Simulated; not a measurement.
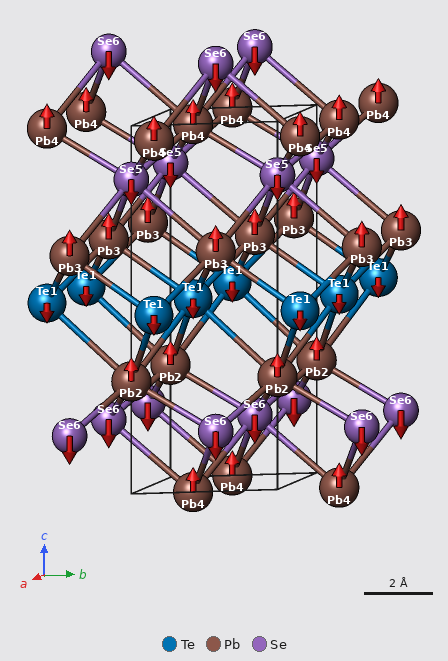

This is a relaxation of crystalline TePb3Se2 (a generated structure, set up in P3m1). The starting structure is drawn; red arrows show the displacements (the part carried along by the change of the cell is left out), magnified 5 times.

The picture is a ball-and-stick view of the cell of the calculation, seen slightly off an axis.

Computed with DFT PBE, scalar-relativistic, plane waves, PAW. (plane-wave cutoff 420 eV; k-point mesh 6 × 6 × 4; occupations gaussian; smearing width 0.02 eV; no spin polarisation; cell and atoms relaxed; force threshold 0.01 eV/Å; at most 80 steps)

Describe the change and its energy.

Answer. Over 7 accepted moves (8 points after the start) the energy falls by 9.4 meV per atom. The largest force component goes from 0.23 to 0.00069 eV/Å. The pressure goes from 0.19 to 0.00 GPa. At 1 point the geometry stayed and the basis and grid were re-selected for the new cell (energy shift of 0.1 meV per atom at most each time). The largest move relative to the cell is that of Se6, 0.18 Å along −c. By element the largest moves are Se 0.18 Å, Pb 0.16 Å, Te 0.13 Å. The drawn cell changes as follows: a = b 4.509 → 4.477 Å (−0.7 %), c 11.039 → 10.972 Å (−0.6 %); the volume changes by −2.0 %. Near-neighbour distances that change, for instance: Pb4–Se6 3.346 → 3.128 Å, Pb3–Se5 3.332 → 3.122 Å, Te1–Pb2 3.456 → 3.260 Å, Pb2–Se6 2.970 → 3.117 Å. Among the angles between lasting bonds that change: Te1–Pb2–Se6 167.6° → 176.4°, Pb2–Te1–Pb3 172.1° → 179.9°, Pb2–Se6–Pb2 98.8° → 91.8°. The space group (tolerance 0.01 Å) goes from P3m1 (No. 156) to P-3m1 (No. 164).

Run time: the PBE cell relaxation behind this (6 atoms in its input) took 67 s (wall time) on 4 threads of Arm Neoverse V1, with a peak memory of 0.69 GiB. The command was `dft run input.yaml --threads 4 --pin off --max-ram 8192MiB --backend cpu --events-out ev --progress --plain --runs-dir out`. The host was shared with other jobs. The program was a development build.
